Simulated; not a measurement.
Geometry relaxation of HfB

System: HfB, multiplicity 4, SMILES [B][Hf].
Method: UKS PBE-D4/def2-SVP.

The geometry comes from this level: GFN2-xTB.

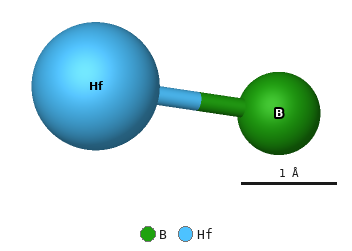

Figure 1. The structure as given in the input (ball-and-stick view, seen at a tilt). Sticks mark near contacts. Bond lengths as drawn: B–Hf 2.11 Å.

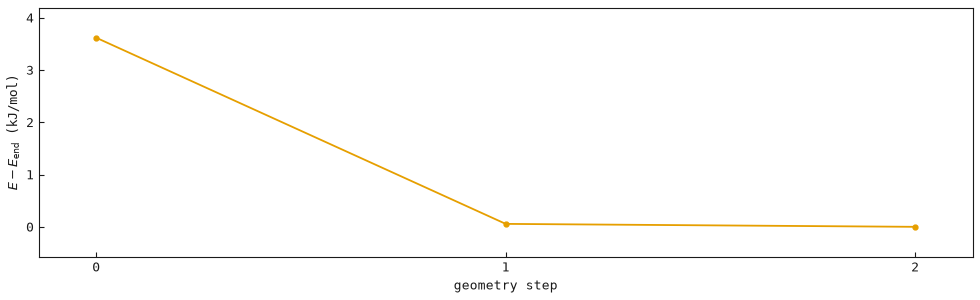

Figure 2. Progress of the relaxation, step by step (the first geometry is step 0 here and step 1 in the log).

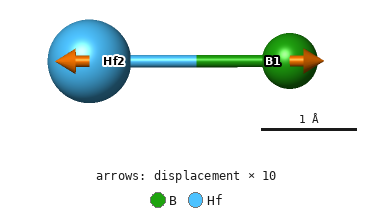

Figure 3. The starting structure with the displacements as orange arrows, magnified 10 times (ball-and-stick view, seen on its broad side). The two geometries are laid on each other by the best rigid fit. The largest moves after the best rigid fit, 0.036 Å, are those of B1 and Hf2. By element the largest moves are B 0.036 Å, Hf 0.036 Å. Among the contacts that change: B1–Hf2 2.110 → 2.183 Å. The energy falls by 3.62 kJ/mol in 2 geometry steps. The largest force component goes from 1.1 to 0.005 eV/Å. (Atoms are counted from 1 in the order of the input.)

The input that produced these results follows, with the program's output.

## The input
```yaml
crystal:
  periodic: [false, false, false]
  atoms:
    - { symbol: B, position_ang: [0.0, 0.0, 0.0] }
    - { symbol: Hf, position_ang: [0.0, 0.0, 2.1102] }
magnetization:
  spin_polarized: true
  initial_magnetization: 3
basis:
  gaussian: { orbitals: def2-SVP }
hamiltonian:
  xc: pbe
  dispersion: d4
relax:
  f_tol: 0.03
  max_steps: 200
```

Run as:
```bash
dft run input.yaml --threads 2 --pin off --max-ram 5120MiB --backend cpu --events-out ev --progress --plain --runs-dir out
```

## Output
```
The last accepted step is kept in [file] (removed where the run ends without a failure and the disk answers)
Engine: dft, x86_64-unknown-linux-gnu
Functional definition: PBE
  parameter kappa = 0.804
  parameter beta = 0.06672455060314922
  exchange = pbe_x(kappa = kappa, mu = beta*pi^2/3)
  correlation = pbe_c(beta = beta)
468 factors; their error is unknown
mean field evaluation 1: about -1966.7770 eV, gradient 3.1e1 eV
mean field evaluation 2: about -1892.5327 eV, gradient 7.2e1 eV
mean field evaluation 4: about -1961.6052 eV, gradient 3.4e1 eV
mean field evaluation 8: about -1974.6489 eV, gradient 2.5e-1 eV
mean field evaluation 16: about -1974.5936 eV, gradient 8.2e-2 eV
mean field evaluation 32: about -1966.7770 eV, gradient 3.1e1 eV
mean field evaluation 64: about -1973.9181 eV, gradient 7.9e-1 eV
mean field evaluation 96: about -1974.5783 eV, gradient 1.1e0 eV
mean field evaluation 128: about -1974.3627 eV, gradient 2.6e0 eV
mean field evaluation 160: about -1973.3243 eV, gradient 6.4e-1 eV
mean field -1974.62089604 eV, -72.5659794835 hartree, gradient 4.1e-6 eV, S^2 4.045859; 6 other end points of the search recorded, 0 dependent functions left out
the calculation of the forces begins
reference -1974.62092777 eV, -72.5659806494 hartree; 10, 7 occupied and 36, 39 virtual orbitals, 468 factors
relax step   1: F+E_penalty+E_count = -1974.67029256 eV  Δ(F+E_penalty+E_count) = +0.000e0 eV  max|allowed force component| = 1.077e0 eV/Å  Δτ_max = 0.0000 Å  (554 SCF iters, accepted)
these checks for a lower state are left out or cut short: starts, cluster_reference, orbital_swaps, neighbouring_geometries, increment
468 factors; their error is unknown
mean field evaluation 192: about -1974.6578 eV, gradient 6.6e-4 eV
mean field -1974.65780686 eV, -72.5673359311 hartree, gradient 7.4e-6 eV, S^2 4.036018; 0 other end points of the search recorded, 0 dependent functions left out
the calculation of the forces begins
reference -1974.65783870 eV, -72.5673371011 hartree; 10, 7 occupied and 36, 39 virtual orbitals, 468 factors
relax step   2: F+E_penalty+E_count = -1974.70719463 eV  Δ(F+E_penalty+E_count) = -3.690e-2 eV  max|allowed force component| = 1.202e-1 eV/Å  Δτ_max = 0.0414 Å  (47 SCF iters, accepted)
these checks for a lower state are left out or cut short: starts, cluster_reference, orbital_swaps, neighbouring_geometries, increment
468 factors; their error is unknown
mean field -1974.65840322 eV, -72.5673578467 hartree, gradient 2.0e-5 eV, S^2 4.037485; 0 other end points of the search recorded, 0 dependent functions left out
the calculation of the forces begins
reference -1974.65843504 eV, -72.5673590163 hartree; 10, 7 occupied and 36, 39 virtual orbitals, 468 factors
relax step   3: F+E_penalty+E_count = -1974.70777923 eV  Δ(F+E_penalty+E_count) = -5.846e-4 eV  max|allowed force component| = 4.956e-3 eV/Å  Δτ_max = 0.0050 Å  (39 SCF iters, accepted)
468 factors; their error is unknown
mean field evaluation 224: about -1974.6309 eV, gradient 9.2e-2 eV
mean field evaluation 256: about -1974.6384 eV, gradient 7.2e-1 eV
mean field evaluation 288: about -1974.0438 eV, gradient 7.8e-1 eV
mean field evaluation 320: about -1971.9927 eV, gradient 1.0e1 eV
mean field evaluation 352: about -1973.6297 eV, gradient 7.2e-1 eV
mean field evaluation 384: about -1973.6577 eV, gradient 3.6e-2 eV
mean field -1974.65840322 eV, -72.5673578467 hartree, gradient 1.6e-5 eV, S^2 4.037486; 10 other end points of the search recorded, 0 dependent functions left out
the calculation of the forces begins
reference -1974.65843504 eV, -72.5673590163 hartree; 10, 7 occupied and 36, 39 virtual orbitals, 468 factors
Total energy: -1974.70781106 eV, -72.5691735514 hartree
Atom 0 at     0.000000     0.000000    -0.036377 Å, force    -0.000000    -0.000000    -0.004958 eV/Å
Atom 1 at    -0.000000    -0.000000     2.146577 Å, force     0.000000     0.000000     0.004958 eV/Å
Dipole moment:     0.000000     0.000000     0.558826 e Å
```

## Trajectory as extended XYZ (Å, eV, eV/Å), 3 frames, from step=1 to step=3
```
2
Properties=species:S:1:pos:R:3:forces:R:3 step=1 energy=-1974.67029
B     0.0000    0.0000    0.0000    0.0000   0.0000  -1.0772
Hf    0.0000    0.0000    2.1102    0.0000   0.0000   1.0772
2
Properties=species:S:1:pos:R:3:forces:R:3 step=2 energy=-1974.70719
B     0.0000    0.0000   -0.0414    0.0000   0.0000   0.1202
Hf    0.0000    0.0000    2.1516    0.0000   0.0000  -0.1202
2
Properties=species:S:1:pos:R:3:forces:R:3 step=3 energy=-1974.70778
B     0.0000    0.0000   -0.0364    0.0000   0.0000  -0.0050
Hf    0.0000    0.0000    2.1466    0.0000   0.0000   0.0050
```

## Results in brief

- outcome: converged
- total energy: −1974.7078 eV
- mean-field energy: −1974.6584 eV
- ⟨S²⟩: 4.037
- SCF solution under orbital rotations: stable
- largest force (length of the vector) at the end: 0.005 eV/Å
- hardware: 2 threads of Oxide Virtual Turin-like (Zen 5), 32 GiB of memory available, shared host
- wall time: 18 s (CPU time 31 s)
- peak memory: 0.14 GiB
